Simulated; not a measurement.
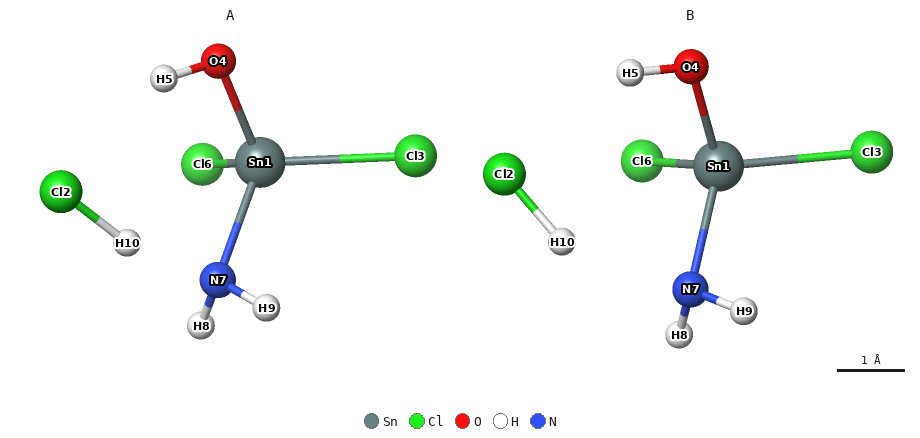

Two geometries of SnNH$_{4}$OCl$_{3}$, drawn at one scale. One is the start of a relaxation, the other its converged end. The picture is a ball-and-stick view, seen from a free direction.

These are results of RKS B3LYP/def2-SVP, not measurements. (no spin polarisation; force threshold 0.03 eV/Å; at most 50 steps)

Question: Which geometry has the lower energy?

Answer: Structure A is the relaxed one. The run was meant to prepare an end point of a later path (reaction) calculation, from a guessed geometry; whether the relaxed structure still is that end point isn't judged here. Over 11 accepted moves (13 points after the start) the energy falls by 14.5 kJ/mol. Largest force component: 0.72 eV/Å at the start, 0.011 eV/Å at the end. The line search rejected the trial steps at points 6, 9 of the run, counted from 0. The largest move after the best rigid fit is that of Cl2, 0.65 Å. Largest moves by element: Cl 0.65 Å, H 0.39 Å, O 0.31 Å, N 0.25 Å, Sn 0.11 Å. Near-neighbour distances that change, for instance: Cl2–H10 1.340 → 1.357 Å, Sn1–N7 2.087 → 2.079 Å, Sn1–Cl3 2.352 → 2.345 Å, O4–H5 0.974 → 0.979 Å. Bond angles that change, for instance: Cl3–Sn1–O4 103.9° → 107.5°, O4–Sn1–N7 112.8° → 109.6°. Among other motions, groups turn about Sn1–O4 by about 25°. The run took 44 s on 4 threads of Arm Neoverse V2, with other jobs on the host, peak memory 0.38 GiB.

Limits of the set-up: the start holds two separate molecules, 2.2 Å apart at their closest, whose relative position is a soft coordinate and is computed without a dispersion correction.
